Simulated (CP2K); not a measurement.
# Core excitations of 2-pyridone at the C K edge

2-pyridone (C₅H₅NO) as a free molecule: its C 1s excitations, computed by linear-response time-dependent DFT in CP2K (PBE with 45 % exact exchange, aug-cc-pVDZ basis) at a relaxed geometry; the core level is corrected by the GW2X method. Each line is drawn as a Gaussian of 0.6 eV full width. Dashed lines mark the ionisation thresholds.

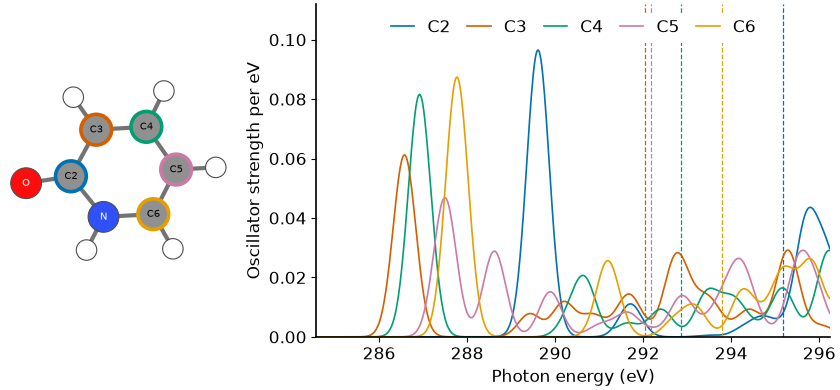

The first maxima lie at 286.6 eV for C3 (bonded to two C and H), 286.9 eV for C4 (bonded to two C and H), 287.5 eV for C5 (bonded to two C and H), 287.8 eV for C6 (bonded to C, N and H) and 289.6 eV for C2 (bonded to C, N and O). The level of C2 is the deepest: its ionisation energy, 295.2 eV, exceeds that of C3 by 3.1 eV. C 1s lines computed in this way lie anywhere from about right to 2.5 eV too high, depending on the molecule; vibrations are left out. Lines above the threshold stand for a continuum and depend on the basis set.

Cost of the run (CP2K, core-level spectrum, PBEh(45%), all-electron, C5H5NO, 12 atoms, basis aug-cc-pVDZ): 30 s of wall time on 4 threads of Arm Neoverse V2, shared host.
